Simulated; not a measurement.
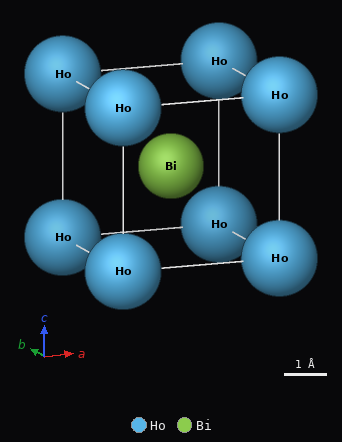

*The structure (spheres-only view of the cell of the calculation, seen slightly off an axis). An atom can appear more than once, as a periodic image.*

**Single-point calculation, with input and output: HoBi (part 1 of 2)**

HoBi (Pm-3m, 2 atoms in the cell), computed with DFT, PBE, plane waves, PAW, Ueff = 8 eV on Ho f.

The structure was built on a prototype by a generator; it need not be a known phase. The run did not end well.

**Input file**
```yaml
crystal:
  lattice:
    - [4.0126537819, 0.0, 0.0]
    - [0.0, 4.0126537819, 0.0]
    - [0.0, 0.0, 4.0126537819]
  atoms:
    - { symbol: Ho, position: [0.0, 0.0, 0.0], spin: 4.0 }
    - { symbol: Bi, position: [0.5, 0.5, 0.5] }
basis:
  ecutwfc: 420
  ecutrho_ratio: 4
kpoints:
  mp_grid: { grid: [8, 8, 8] }
hamiltonian:
  xc: pbe
  hubbard: { sites: [{ species: Ho, l: f, u_eff: 8.0 }], double_counting: amf }
scf:
  occupations: { method: gaussian, width: 0.05 }
output:
  forces: true
  stress: true
  write_density: true
  write_potential: true
  elf: true
  volumetric_format: npy
magnetization:
  spin_polarized: true
```

Command:
```bash
dft run input.yaml --threads 2 --pin off --max-ram 2662MiB --backend cpu --events-out ev --progress --plain --runs-dir out
```

**The program's output**
```
Ho: projections on atomic orbitals take those of the free atom [Kr 4d10] 4f11 5s2 5p6 5d0 6s2, of charge +0.00 (hamiltonian.pseudopotentials.projection_atoms); the dataset's partial waves leave at most 4.5e-4 of an orbital's norm unspanned inside its sphere
Bi: projections on atomic orbitals take those of the free atom [Xe 4f14] 5d10 6s2 6p3, of charge +0.00 (hamiltonian.pseudopotentials.projection_atoms); the dataset's partial waves leave at most 4.7e-5 of an orbital's norm unspanned inside its sphere
Engine: dft, aarch64-unknown-linux-gnu
Pseudopotentials: kind: paw
Pseudopotential: Ho, paw, valence charge 21, recommended cutoff 420 eV (normal), Ho.paw
Pseudopotential: Bi, paw, valence charge 15, recommended cutoff 420 eV (normal), Bi.paw
Functional definition: PBE
  parameter kappa = 0.804
  parameter beta = 0.06672455060314922
  exchange = pbe_x(kappa = kappa, mu = beta*pi^2/3)
  correlation = pbe_c(beta = beta)
Crystal: 2 atoms, lattice volume = 64.609 Å³
Basis set: ecut = 420 eV, 1237 PW (Γ), exchange–correlation on 54×54×54 points (8 copies of the dense FFT grid, shifted against one another)
Bands: 24, of which v1, the nominal top of the filled ones, is band 18 counted from 1 (17 counted from 0)
Symmetry: 48 space group operations
Space group: Pm-3m (ITA 221), of the structure as read, at distance tolerance 4.0e-5 Å
Magnetic group: BNS 221.92 (UNI 1594), of the structure as read, at distance tolerance 4.0e-5 Å
k-points: 35 of 512
Non-local potential: Ho, projectors of the file, l = 0: 3, l = 1: 2, l = 2: 2, l = 3: 3
Non-local potential: Bi, projectors of the file, l = 0: 2, l = 1: 2, l = 2: 2, l = 3: 2
PAW form: soft (Blöchl's): semilocal exchange-correlation on the pseudo side does not see the compensation charge
PAW one-centre angular grid: Ho, 590 points (default); XC on 64 Gauss nodes
PAW one-centre angular grid: Bi, 590 points (default); XC on 64 Gauss nodes
Initial density: superposition of atomic densities (chi_scale 0.1, normalization cell, long waves kept (reshape's long-wave potential 0.00 eV rms))
Starting moments: Σ|m| = 4 μB on 1 of 2 sites
Initial wavefunctions: pseudopotential atomic-orbital guess
Functional: x = pbe(κ = 0.804, μ = 0.2195149727645171), c = pbe(β = 0.06672455060314922)
SCF iter   1: F=—  HF=-23723.078145 eV  |F-HF|=—  |Δ(HF+E_count)|=         —  Δρ=3.73e-1 (↑8.90e-2 ↓3.73e-1)  dr2=1.34e2  dr2_m=1.35e1  M=0.329 μB ∫|m|=0.334 μB  β_m=0.30  ethr=3.10e-3  ⟨swp⟩=5.4  Hψ=6716  notcnv=0
preconditioner: auto → Kerker (q_TF=auto, 2.475 Å⁻¹)  [metal: Δε(μ)=0.031 eV  Ē_g=13.848 eV  σ=0.050 eV  W_gap=0.32  n_scr=18 (ndim 8)  ℏωp=26.9 eV  f_vac=0.000  D(μ)=2.35/eV (n_scr^D=18)]
spin=Collinear: Kerker preconditioning applied to the charge; magnetization (m = ρ↑ − ρ↓) channel mixes plain (no charge-response kernel on spin).
SCF iter   2: F=—  HF=-23780.246326 eV  |F-HF|=—  |Δ(HF+E_count)|=    5.72e1  Δρ=7.67e-1 (↑7.67e-1 ↓5.78e-1)  dr2=9.43e2  dr2_m=5.62e0  M=0.918 μB ∫|m|=0.919 μB  β_m=0.30  ethr=3.10e-3  ⟨swp⟩=9.5  Hψ=6551  notcnv=1  defer=129
SCF iter   3: F=—  HF=-23716.216136 eV  |F-HF|=—  |Δ(HF+E_count)|=    6.40e1  Δρ=1.25e-1 (↑1.25e-1 ↓3.30e-2)  dr2=8.43e0  dr2_m=3.31e0  M=2.576 μB ∫|m|=2.576 μB  β_m=1.00  ethr=3.10e-3  ⟨swp⟩=5.3  Hψ=5962  notcnv=3  defer=85
SCF iter   4: F=—  HF=-23716.539977 eV  |F-HF|=—  |Δ(HF+E_count)|=   3.24e-1  Δρ=6.82e-2 (↑6.82e-2 ↓1.64e-2)  dr2=2.70e0  dr2_m=8.44e-1  M=2.912 μB ∫|m|=2.922 μB  β_m=1.00  ethr=3.10e-3  ⟨swp⟩=3.5  Hψ=4086  notcnv=0  defer=48
SCF iter   5: F=—  HF=-23719.373237 eV  |F-HF|=—  |Δ(HF+E_count)|=    2.83e0  Δρ=2.67e-2 (↑2.67e-2 ↓1.32e-2)  dr2=1.23e-1  dr2_m=2.24e-1  M=3.050 μB ∫|m|=3.088 μB  β_m=1.00  ethr=3.10e-3  ⟨swp⟩=3.7  Hψ=3309  notcnv=0  defer=35
SCF iter   6: F=—  HF=-23721.266056 eV  |F-HF|=—  |Δ(HF+E_count)|=    1.89e0  Δρ=5.84e-3 (↑5.84e-3 ↓3.24e-3)  dr2=2.04e-2  dr2_m=8.72e-3  M=3.001 μB ∫|m|=3.028 μB  β_m=0.30  ethr=3.43e-4  ⟨swp⟩=3.7  Hψ=4041  notcnv=0  defer=35
Mixer restart at iter 6: flushing history
spin-set hold released at iteration 6 (site moments contracting): the magnetisation degrees of freedom join the quasi-Newton model from the next iteration; the mixer history was flushed
SCF iter   7: F=—  HF=-23722.434124 eV  |F-HF|=—  |Δ(HF+E_count)|=    1.17e0  Δρ=6.62e-3 (↑1.90e-3 ↓6.62e-3)  dr2=2.12e-2  dr2_m=7.73e-3  M=2.993 μB ∫|m|=3.018 μB  β_m=0.65  ethr=5.66e-5  ⟨swp⟩=3.3  Hψ=3733  notcnv=0  defer=57
SCF iter   8: F=—  HF=-23724.897316 eV  |F-HF|=—  |Δ(HF+E_count)|=    2.46e0  Δρ=1.89e-1 (↑1.89e-1 ↓1.39e-2)  dr2=2.22e1  dr2_m=4.92e0  M=1.632 μB ∫|m|=1.822 μB  β_m=0.37  ethr=5.66e-5  ⟨swp⟩=5.5  Hψ=5784  notcnv=0  defer=88  recentre
SCF iter   9: F=—  HF=-23723.632815 eV  |F-HF|=—  |Δ(HF+E_count)|=    1.26e0  Δρ=3.03e-2 (↑3.03e-2 ↓3.75e-3)  dr2=4.96e-1  dr2_m=1.62e-1  M=2.693 μB ∫|m|=2.738 μB  β_m=0.68  ethr=5.66e-5  ⟨swp⟩=4.7  Hψ=5235  notcnv=0  defer=65
SCF iter  10: F=—  HF=-23724.198219 eV  |F-HF|=—  |Δ(HF+E_count)|=   5.65e-1  Δρ=1.02e-1 (↑1.02e-1 ↓7.53e-3)  dr2=6.15e0  dr2_m=1.60e0  M=2.088 μB ∫|m|=2.218 μB  β_m=0.60  ethr=5.66e-5  ⟨swp⟩=2.4  Hψ=3414  notcnv=0  defer=75  recentre
SCF iter  11: F=—  HF=-23723.645156 eV  |F-HF|=—  |Δ(HF+E_count)|=   5.53e-1  Δρ=3.10e-2 (↑3.10e-2 ↓2.83e-3)  dr2=5.57e-1  dr2_m=1.55e-1  M=2.683 μB ∫|m|=2.728 μB  β_m=0.66  ethr=5.66e-5  ⟨swp⟩=2.9  Hψ=2607  notcnv=0  defer=83
SCF iter  12: F=—  HF=-23723.609172 eV  |F-HF|=—  |Δ(HF+E_count)|=   3.60e-2  Δρ=2.75e-2 (↑2.75e-2 ↓1.95e-3)  dr2=4.75e-1  dr2_m=1.14e-1  M=2.759 μB ∫|m|=2.787 μB  β_m=0.57  ethr=5.66e-5  ⟨swp⟩=2.0  Hψ=2327  notcnv=0  defer=80
SCF iter  13: F=—  HF=-23723.608168 eV  |F-HF|=—  |Δ(HF+E_count)|=   1.00e-3  Δρ=2.71e-2 (↑2.71e-2 ↓1.92e-3)  dr2=4.64e-1  dr2_m=1.11e-1  M=2.761 μB ∫|m|=2.789 μB  β_m=0.39  ethr=5.66e-5  ⟨swp⟩=1.4  Hψ=1813  notcnv=0  defer=71
SCF iter  14: F=—  HF=-23723.608002 eV  |F-HF|=—  |Δ(HF+E_count)|=   1.66e-4  Δρ=2.35e-2 (↑2.35e-2 ↓1.81e-3)  dr2=3.50e-1  dr2_m=8.44e-2  M=2.777 μB ∫|m|=2.808 μB  β_m=0.27  ethr=5.66e-5  ⟨swp⟩=1.0  Hψ=1602  notcnv=0  defer=71
SCF iter  15: F=—  HF=-23723.618260 eV  |F-HF|=—  |Δ(HF+E_count)|=   1.03e-2  Δρ=3.12e-2 (↑3.12e-2 ↓2.24e-3)  dr2=6.24e-1  dr2_m=1.46e-1  M=2.736 μB ∫|m|=2.765 μB  β_m=0.05  ethr=5.66e-5  ⟨swp⟩=1.5  Hψ=1648  notcnv=0  defer=71
SCF iter  16: F=—  HF=-23723.602235 eV  |F-HF|=—  |Δ(HF+E_count)|=   1.60e-2  Δρ=1.97e-2 (↑1.97e-2 ↓1.56e-3)  dr2=2.42e-1  dr2_m=6.00e-2  M=2.803 μB ∫|m|=2.832 μB  β_m=0.02  ethr=5.66e-5  ⟨swp⟩=2.2  Hψ=2161  notcnv=0  defer=70
SCF iter  17: F=—  HF=-23723.595375 eV  |F-HF|=—  |Δ(HF+E_count)|=   6.86e-3  Δρ=1.39e-2 (↑1.39e-2 ↓1.44e-3)  dr2=1.11e-1  dr2_m=3.28e-2  M=2.848 μB ∫|m|=2.873 μB  β_m=0.05  ethr=5.66e-5  ⟨swp⟩=1.7  Hψ=1951  notcnv=0  defer=69
SCF iter  18: F=—  HF=-23723.585001 eV  |F-HF|=—  |Δ(HF+E_count)|=   1.04e-2  Δρ=4.54e-3 (↑4.54e-3 ↓1.32e-3)  dr2=6.41e-3  dr2_m=5.01e-3  M=2.930 μB ∫|m|=2.949 μB  β_m=0.15  ethr=5.66e-5  ⟨swp⟩=2.7  Hψ=2522  notcnv=0  defer=74
SCF iter  19: F=—  HF=-23723.580431 eV  |F-HF|=—  |Δ(HF+E_count)|=   4.57e-3  Δρ=6.70e-3 (↑6.70e-3 ↓1.12e-3)  dr2=1.93e-2  dr2_m=8.81e-3  M=2.918 μB ∫|m|=2.938 μB  β_m=0.06  ethr=1.78e-5  ⟨swp⟩=1.5  Hψ=2052  notcnv=0  defer=84
SCF iter  20: F=—  HF=-23723.584027 eV  |F-HF|=—  |Δ(HF+E_count)|=   3.60e-3  Δρ=3.55e-3 (↑3.55e-3 ↓1.61e-3)  dr2=2.02e-3  dr2_m=3.90e-3  M=2.935 μB ∫|m|=2.955 μB  β_m=0.09  ethr=1.78e-5  ⟨swp⟩=1.1  Hψ=1678  notcnv=0  defer=84
SCF iter  21: F=—  HF=-23723.597011 eV  |F-HF|=—  |Δ(HF+E_count)|=   1.30e-2  Δρ=6.44e-3 (↑6.44e-3 ↓1.29e-3)  dr2=1.79e-2  dr2_m=8.59e-3  M=2.905 μB ∫|m|=2.927 μB  β_m=0.59  ethr=5.62e-6  ⟨swp⟩=2.2  Hψ=2988  notcnv=0  defer=84  recentre
SCF iter  22: F=—  HF=-23723.598114 eV  |F-HF|=—  |Δ(HF+E_count)|=   1.10e-3  Δρ=1.55e-2 (↑1.55e-2 ↓1.22e-3)  dr2=1.42e-1  dr2_m=3.70e-2  M=2.832 μB ∫|m|=2.858 μB  β_m=0.80  ethr=5.62e-6  ⟨swp⟩=2.0  Hψ=2980  notcnv=0  defer=80
SCF iter  23: F=—  HF=-23723.588443 eV  |F-HF|=—  |Δ(HF+E_count)|=   9.67e-3  Δρ=2.29e-3 (↑2.29e-3 ↓4.62e-4)  dr2=1.66e-3  dr2_m=1.10e-3  M=2.927 μB ∫|m|=2.947 μB  β_m=0.37  ethr=5.62e-6  ⟨swp⟩=2.3  Hψ=3080  notcnv=0  defer=80
SCF iter  24: F=—  HF=-23723.593639 eV  |F-HF|=—  |Δ(HF+E_count)|=   5.20e-3  Δρ=5.86e-3 (↑5.86e-3 ↓4.82e-4)  dr2=2.15e-2  dr2_m=5.31e-3  M=2.891 μB ∫|m|=2.914 μB  β_m=0.57  ethr=4.61e-6  ⟨swp⟩=2.2  Hψ=3379  notcnv=0  defer=72  recentre
SCF iter  25: F=—  HF=-23723.597042 eV  |F-HF|=—  |Δ(HF+E_count)|=   3.40e-3  Δρ=7.03e-3 (↑7.03e-3 ↓5.33e-4)  dr2=2.99e-2  dr2_m=7.62e-3  M=2.881 μB ∫|m|=2.906 μB  β_m=0.97  ethr=4.61e-6  ⟨swp⟩=1.3  Hψ=1883  notcnv=0  defer=74
SCF iter  26: F=—  HF=-23723.594996 eV  |F-HF|=—  |Δ(HF+E_count)|=   2.05e-3  Δρ=4.69e-3 (↑4.69e-3 ↓3.68e-4)  dr2=1.34e-2  dr2_m=3.40e-3  M=2.898 μB ∫|m|=2.921 μB  β_m=0.23  ethr=4.61e-6  ⟨swp⟩=2.0  Hψ=1956  notcnv=0  defer=74
SCF iter  27: F=—  HF=-23723.593153 eV  |F-HF|=—  |Δ(HF+E_count)|=   1.84e-3  Δρ=3.02e-3 (↑3.02e-3 ↓7.63e-4)  dr2=5.81e-3  dr2_m=1.76e-3  M=2.913 μB ∫|m|=2.935 μB  β_m=0.74  ethr=4.61e-6  ⟨swp⟩=2.2  Hψ=2443  notcnv=0  defer=74
SCF iter  28: F=—  HF=-23723.585272 eV  |F-HF|=—  |Δ(HF+E_count)|=   7.88e-3  Δρ=7.38e-4 (↑7.38e-4 ↓1.59e-4)  dr2=6.63e-5  dr2_m=9.16e-5  M=2.939 μB ∫|m|=2.957 μB  β_m=0.30  ethr=4.61e-6  ⟨swp⟩=2.2  Hψ=2647  notcnv=0  defer=74
SCF iter  29: F=—  HF=-23723.578050 eV  |F-HF|=—  |Δ(HF+E_count)|=   7.22e-3  Δρ=1.41e-3 (↑1.41e-3 ↓2.54e-4)  dr2=9.75e-4  dr2_m=3.15e-4  M=2.938 μB ∫|m|=2.956 μB  β_m=0.10  ethr=1.84e-7  ⟨swp⟩=3.3  Hψ=3786  notcnv=0  defer=78
SCF iter  30: F=—  HF=-23723.585159 eV  |F-HF|=—  |Δ(HF+E_count)|=   7.11e-3  Δρ=3.40e-3 (↑3.40e-3 ↓3.69e-4)  dr2=8.52e-3  dr2_m=1.52e-3  M=2.915 μB ∫|m|=2.935 μB  β_m=0.22  ethr=1.84e-7  ⟨swp⟩=3.2  Hψ=3773  notcnv=0  defer=85
SCF iter  31: F=—  HF=-23723.615664 eV  |F-HF|=—  |Δ(HF+E_count)|=   3.05e-2  Δρ=1.57e-2 (↑1.57e-2 ↓1.12e-3)  dr2=1.53e-1  dr2_m=3.75e-2  M=2.796 μB ∫|m|=2.835 μB  β_m=0.16  ethr=1.84e-7  ⟨swp⟩=3.6  Hψ=4795  notcnv=0  defer=79  recentre
SCF iter  32: F=—  HF=-23723.594010 eV  |F-HF|=—  |Δ(HF+E_count)|=   2.17e-2  Δρ=4.76e-3 (↑4.76e-3 ↓3.59e-4)  dr2=1.41e-2  dr2_m=3.44e-3  M=2.898 μB ∫|m|=2.922 μB  β_m=0.19  ethr=1.84e-7  ⟨swp⟩=3.1  Hψ=3676  notcnv=0  defer=79
SCF iter  33: F=—  HF=-23723.587629 eV  |F-HF|=—  |Δ(HF+E_count)|=   6.38e-3  Δρ=4.92e-3 (↑4.92e-3 ↓3.75e-4)  dr2=1.54e-2  dr2_m=3.70e-3  M=2.908 μB ∫|m|=2.928 μB  β_m=0.15  ethr=1.84e-7  ⟨swp⟩=2.7  Hψ=3385  notcnv=0  defer=80
SCF iter  34: F=—  HF=-23723.586769 eV  |F-HF|=—  |Δ(HF+E_count)|=   8.59e-4  Δρ=4.55e-3 (↑4.55e-3 ↓3.39e-4)  dr2=1.31e-2  dr2_m=3.14e-3  M=2.912 μB ∫|m|=2.931 μB  β_m=0.09  ethr=1.84e-7  ⟨swp⟩=2.3  Hψ=2477  notcnv=0  defer=80
SCF iter  35: F=—  HF=-23723.586712 eV  |F-HF|=—  |Δ(HF+E_count)|=   5.69e-5  Δρ=4.72e-3 (↑4.72e-3 ↓3.54e-4)  dr2=1.40e-2  dr2_m=3.43e-3  M=2.911 μB ∫|m|=2.931 μB  β_m=0.09  ethr=1.84e-7  ⟨swp⟩=1.0  Hψ=1593  notcnv=0  defer=80
SCF iter  36: F=—  HF=-23723.586399 eV  |F-HF|=—  |Δ(HF+E_count)|=   3.13e-4  Δρ=4.48e-3 (↑4.48e-3 ↓3.30e-4)  dr2=1.26e-2  dr2_m=3.08e-3  M=2.913 μB ∫|m|=2.933 μB  β_m=0.03  ethr=1.84e-7  ⟨swp⟩=1.1  Hψ=1613  notcnv=0  defer=80
SCF iter  37: F=—  HF=-23723.585631 eV  |F-HF|=—  |Δ(HF+E_count)|=   7.69e-4  Δρ=4.61e-3 (↑4.61e-3 ↓3.41e-4)  dr2=1.33e-2  dr2_m=3.25e-3  M=2.913 μB ∫|m|=2.933 μB  β_m=0.05  ethr=1.84e-7  ⟨swp⟩=2.0  Hψ=2265  notcnv=0  defer=80
SCF iter  38: F=—  HF=-23723.587186 eV  |F-HF|=—  |Δ(HF+E_count)|=   1.55e-3  Δρ=4.55e-3 (↑4.55e-3 ↓3.51e-4)  dr2=1.30e-2  dr2_m=3.20e-3  M=2.912 μB ∫|m|=2.932 μB  β_m=0.00  ethr=1.84e-7  ⟨swp⟩=2.0  Hψ=2871  notcnv=0  defer=80
SCF iter  39: F=—  HF=-23723.587735 eV  |F-HF|=—  |Δ(HF+E_count)|=   5.50e-4  Δρ=7.93e-3 (↑7.93e-3 ↓6.97e-4)  dr2=4.45e-2  dr2_m=9.06e-3  M=2.890 μB ∫|m|=2.910 μB  β_m=0.00  ethr=1.84e-7  ⟨swp⟩=2.5  Hψ=2965  notcnv=0  defer=80  recentre
SCF iter  40: F=—  HF=-23723.585117 eV  |F-HF|=—  |Δ(HF+E_count)|=   2.62e-3  Δρ=4.74e-3 (↑4.74e-3 ↓5.89e-4)  dr2=1.42e-2  dr2_m=3.79e-3  M=2.918 μB ∫|m|=2.937 μB  β_m=0.00  ethr=1.84e-7  ⟨swp⟩=2.2  Hψ=2921  notcnv=0  defer=80
SCF iter  41: F=—  HF=-23723.586080 eV  |F-HF|=—  |Δ(HF+E_count)|=   9.63e-4  Δρ=1.25e-3 (↑1.25e-3 ↓3.47e-4)  dr2=9.40e-4  dr2_m=2.00e-4  M=2.933 μB ∫|m|=2.952 μB  β_m=0.00  ethr=1.84e-7  ⟨swp⟩=2.6  Hψ=3135  notcnv=0  defer=80
SCF iter  42: F=—  HF=-23723.591116 eV  |F-HF|=—  |Δ(HF+E_count)|=   5.04e-3  Δρ=1.82e-3 (↑1.82e-3 ↓4.58e-4)  dr2=2.14e-3  dr2_m=4.53e-4  M=2.923 μB ∫|m|=2.943 μB  β_m=0.00  ethr=1.84e-7  ⟨swp⟩=3.4  Hψ=3569  notcnv=0  defer=80
SCF iter  43: F=—  HF=-23723.611709 eV  |F-HF|=—  |Δ(HF+E_count)|=   2.06e-2  Δρ=1.34e-2 (↑1.34e-2 ↓1.20e-3)  dr2=1.23e-1  dr2_m=2.39e-2  M=2.805 μB ∫|m|=2.849 μB  β_m=0.01  ethr=1.84e-7  ⟨swp⟩=3.5  Hψ=4309  notcnv=0  defer=78  recentre
SCF iter  44: F=—  HF=-23723.578582 eV  |F-HF|=—  |Δ(HF+E_count)|=   3.31e-2  Δρ=4.99e-3 (↑4.99e-3 ↓3.87e-4)  dr2=1.50e-2  dr2_m=3.94e-3  M=2.918 μB ∫|m|=2.937 μB  β_m=0.01  ethr=1.84e-7  ⟨swp⟩=3.5  Hψ=4948  notcnv=0  defer=81
SCF iter  45: F=—  HF=-23723.590231 eV  |F-HF|=—  |Δ(HF+E_count)|=   1.16e-2  Δρ=4.06e-3 (↑4.06e-3 ↓3.19e-4)  dr2=1.00e-2  dr2_m=2.58e-3  M=2.909 μB ∫|m|=2.930 μB  β_m=0.00  ethr=1.84e-7  ⟨swp⟩=3.4  Hψ=3966  notcnv=0  defer=83
SCF iter  46: F=—  HF=-23723.589341 eV  |F-HF|=—  |Δ(HF+E_count)|=   8.90e-4  Δρ=4.02e-3 (↑4.02e-3 ↓3.12e-4)  dr2=9.89e-3  dr2_m=2.53e-3  M=2.911 μB ∫|m|=2.931 μB  β_m=0.00  ethr=1.84e-7  ⟨swp⟩=1.6  Hψ=1906  notcnv=0  defer=83
SCF iter  47: F=—  HF=-23723.597747 eV  |F-HF|=—  |Δ(HF+E_count)|=   8.41e-3  Δρ=6.49e-3 (↑6.49e-3 ↓4.67e-4)  dr2=2.66e-2  dr2_m=6.36e-3  M=2.883 μB ∫|m|=2.908 μB  β_m=0.00  ethr=1.84e-7  ⟨swp⟩=3.1  Hψ=3437  notcnv=0  defer=83  recentre
SCF iter  48: F=—  HF=-23723.594699 eV  |F-HF|=—  |Δ(HF+E_count)|=   3.05e-3  Δρ=5.45e-3 (↑5.45e-3 ↓4.10e-4)  dr2=1.87e-2  dr2_m=4.52e-3  M=2.893 μB ∫|m|=2.917 μB  β_m=0.00  ethr=1.84e-7  ⟨swp⟩=2.1  Hψ=2838  notcnv=0  defer=82
SCF iter  49: F=—  HF=-23723.606843 eV  |F-HF|=—  |Δ(HF+E_count)|=   1.21e-2  Δρ=1.16e-2 (↑1.16e-2 ↓9.13e-4)  dr2=8.47e-2  dr2_m=2.06e-2  M=2.837 μB ∫|m|=2.869 μB  β_m=0.00  ethr=1.84e-7  ⟨swp⟩=3.1  Hψ=3536  notcnv=0  defer=82  recentre
SCF iter  50: F=—  HF=-23723.596592 eV  |F-HF|=—  |Δ(HF+E_count)|=   1.03e-2  Δρ=6.32e-3 (↑6.32e-3 ↓4.76e-4)  dr2=2.53e-2  dr2_m=6.04e-3  M=2.885 μB ∫|m|=2.910 μB  β_m=0.00  ethr=1.84e-7  ⟨swp⟩=2.8  Hψ=3423  notcnv=0  defer=77
SCF iter  51: F=—  HF=-23723.598769 eV  |F-HF|=—  |Δ(HF+E_count)|=   2.18e-3  Δρ=7.10e-3 (↑7.10e-3 ↓5.20e-4)  dr2=3.21e-2  dr2_m=7.57e-3  M=2.877 μB ∫|m|=2.903 μB  β_m=0.00  ethr=1.84e-7  ⟨swp⟩=2.1  Hψ=2213  notcnv=0  defer=75
SCF iter  52: F=—  HF=-23723.594393 eV  |F-HF|=—  |Δ(HF+E_count)|=   4.38e-3  Δρ=4.96e-3 (↑4.96e-3 ↓3.49e-4)  dr2=1.52e-2  dr2_m=3.75e-3  M=2.897 μB ∫|m|=2.920 μB  β_m=0.00  ethr=1.84e-7  ⟨swp⟩=2.4  Hψ=2988  notcnv=0  defer=75
SCF iter  53: F=—  HF=-23723.591042 eV  |F-HF|=—  |Δ(HF+E_count)|=   3.35e-3  Δρ=4.44e-3 (↑4.44e-3 ↓3.27e-4)  dr2=1.25e-2  dr2_m=2.98e-3  M=2.905 μB ∫|m|=2.926 μB  β_m=0.00  ethr=1.84e-7  ⟨swp⟩=2.1  Hψ=2898  notcnv=0  defer=75
SCF iter  54: F=—  HF=-23723.585692 eV  |F-HF|=—  |Δ(HF+E_count)|=   5.35e-3  Δρ=4.46e-3 (↑4.46e-3 ↓3.16e-4)  dr2=1.24e-2  dr2_m=3.06e-3  M=2.915 μB ∫|m|=2.934 μB  β_m=0.00  ethr=1.84e-7  ⟨swp⟩=2.7  Hψ=3293  notcnv=0  defer=75
SCF iter  55: F=—  HF=-23723.588866 eV  |F-HF|=—  |Δ(HF+E_count)|=   3.17e-3  Δρ=4.60e-3 (↑4.60e-3 ↓3.46e-4)  dr2=1.35e-2  dr2_m=3.20e-3  M=2.908 μB ∫|m|=2.928 μB  β_m=0.00  ethr=1.84e-7  ⟨swp⟩=2.2  Hψ=3080  notcnv=0  defer=76
```

Cost: the run behind this (2 atoms in its input) was stopped at its time limit after 65 s of wall time on 2 threads of Arm Neoverse V1, with a peak memory of 0.55 GiB. The host was shared, so the time is rough. The program was a development build.
